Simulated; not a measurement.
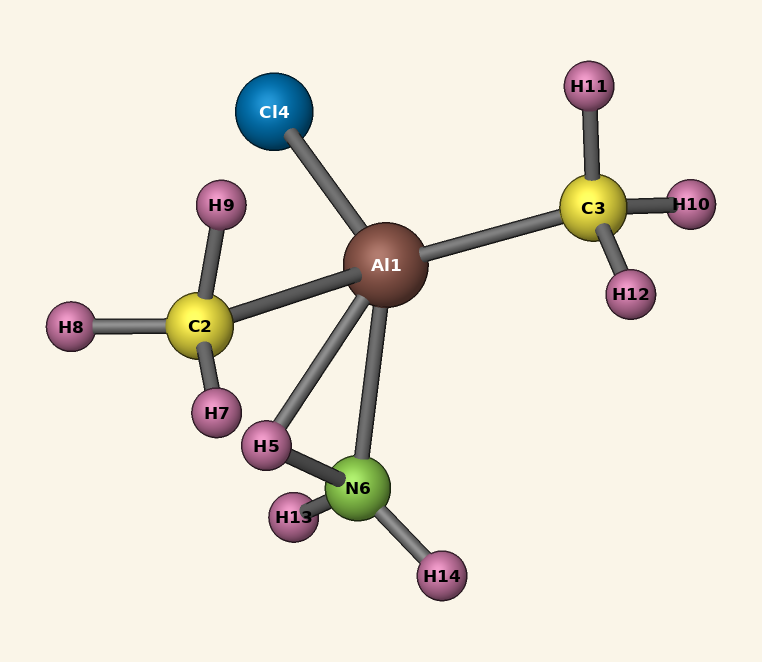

The questions are on Mulliken charges. Geometry: start. Properties computed with RKS PBE0-D4/def2-SVP.

List the Mulliken charges.

```tsv
atom	value (e)
Al1	0.70
C2	−0.51
C3	−0.44
Cl4	−0.33
H5	0.22
N6	−0.39
H7	0.07
H8	0.08
H9	0.09
H10	0.07
H11	0.07
H12	0.06
H13	0.16
H14	0.16
```

Mulliken values depend strongly on the basis set and can even reverse the polarity of a bond.

The PBE0-D4/def2-SVP run behind this (14 atoms in its input) took 50 s (wall time) on 8 threads of Intel Xeon 6975P-C. The host was shared with other jobs. The program was a development build.
